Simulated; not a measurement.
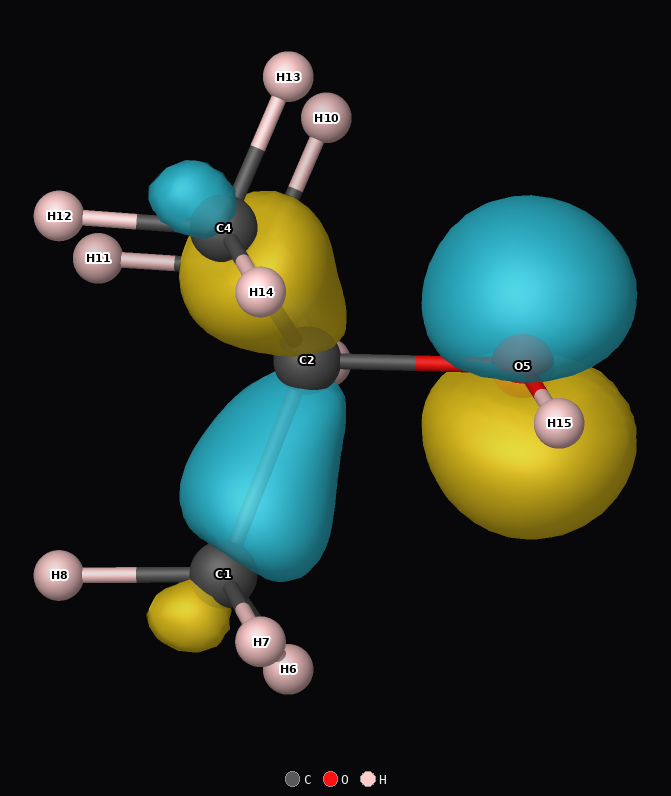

C4H10O (SMILES CC(C)(C)O). The HOMO at ±0.2 Å⁻³ᐟ² (yellow and cyan are the two phases), seen at an oblique angle.

Geometry: PBE0-D4/def2-TZVP.

Theory: RKS PBE0-D4/def2-TZVPP.

Input file:

```
crystal:
  periodic: [false, false, false]
  atoms:
    - {symbol: C, position_ang: [-1.254383, 0.485464, 0.515845]}
    - {symbol: C, position_ang: [0.134154, 0.198266, -0.039333]}
    - {symbol: C, position_ang: [1.035779, -0.375183, 1.037960]}
    - {symbol: C, position_ang: [0.052221, -0.744503, -1.232352]}
    - {symbol: O, position_ang: [0.755618, 1.419980, -0.434421]}
    - {symbol: H, position_ang: [-1.189118, 1.187557, 1.349414]}
    - {symbol: H, position_ang: [-1.895675, 0.925359, -0.254466]}
    - {symbol: H, position_ang: [-1.737848, -0.429150, 0.867774]}
    - {symbol: H, position_ang: [1.114268, 0.322190, 1.874217]}
    - {symbol: H, position_ang: [2.037635, -0.545887, 0.639256]}
    - {symbol: H, position_ang: [0.641009, -1.323089, 1.409051]}
    - {symbol: H, position_ang: [-0.380750, -1.706825, -0.948469]}
    - {symbol: H, position_ang: [1.048330, -0.918840, -1.643932]}
    - {symbol: H, position_ang: [-0.575295, -0.317094, -2.020813]}
    - {symbol: H, position_ang: [0.214055, 1.821755, -1.119722]}
basis:
  gaussian: {orbitals: def2-TZVPP}
hamiltonian: {xc: pbe0, dispersion: d4}
output: {orbitals: {seedname: orbitals}}
```

Run with:

```sh
dft run in.yaml --threads 2 --pin off --events-out ev --progress --plain --max-ram 32768MiB --backend cpu
```

Q: What is the character of this orbital?

A: By Hirshfeld shares it lies mainly on O5 (about 60 %), C2 (about 10 %), C4 (about 10 %) and C1 (about 10 %). Its energy is −7.74 eV.
